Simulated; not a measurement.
# Relaxation around Mn on the B site in BN

Mn on the B site in BN, a crystal with space group F4̄3m: neutral, in a supercell of 64 atoms whose total spin moment was set to 4 μB. The atoms were relaxed with PBE.

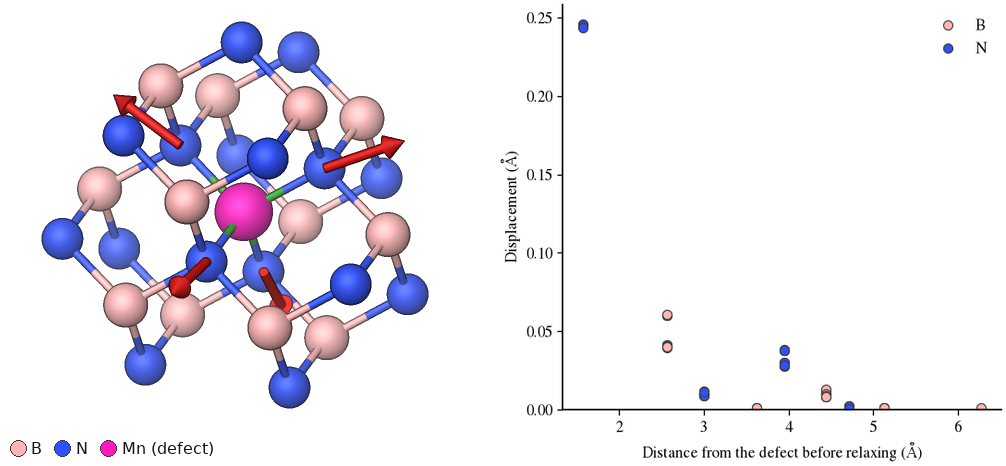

Left: the surroundings of the defect before relaxing, with arrows 6 times as long as the displacements. Right: how far each other atom moves.

The nearest neighbours of the Mn atom are four N. Their distance from it grows from 1.57 to 1.81 Å on average. The largest displacement of another atom is 0.25 Å; beyond 3.6 Å, half the shortest distance between a defect and its periodic image, no atom moves by more than 0.04 Å.

Run time: 44 s on 4 threads of Arm Neoverse V1, shared host (relaxation of atoms, PBE, spin-polarised, MnB31N32, 64 atoms, k-mesh 1×1×1, cutoff 420 eV).
